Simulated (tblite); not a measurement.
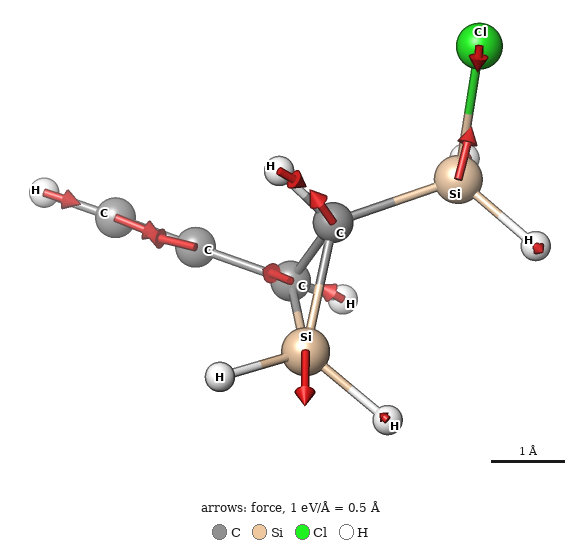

Starting geometry of C₄H₇ClSi₂ with the computed forces as red arrows. Style: ball-and-stick. Shown at a tilt.

Computed with GFN2-xTB geometry optimisation, gas phase (tblite). 

Q: Is this structure relaxed? If not, where do the atoms go?

A: It isn't relaxed: the largest force vector, on a Si atom, is 1.85 eV/Å. The final displacements have little in common with the starting forces (cosine between the two patterns 0.11). The largest move after the best rigid fit is that of the Cl atom, 1.15 Å. Largest moves by element: Cl 1.15 Å, H 0.91 Å, C 0.28 Å, Si 0.23 Å. Some distances before and after: Cl–Si 2.083 → 2.025 Å, C–Si 1.854 → 1.899 Å, C–H 1.120 → 1.088 Å, C–H 1.080 → 1.049 Å. Among the angles between lasting bonds that change: C–Si–H 116.1° → 110.3°, C–Si–H 106.9° → 112.7°, Si–C–H 119.1° → 113.4°. Among other motions, torsion angles change about C–Si by about 45°. Over 97 geometry steps the energy falls by 28.2 kJ/mol.

Timing: the GFN2-xTB geometry optimisation behind this (14 atoms in its input) took 1.4 s on one thread of Arm Neoverse N1, with a peak memory of 0.18 GiB. The host was shared with other jobs.
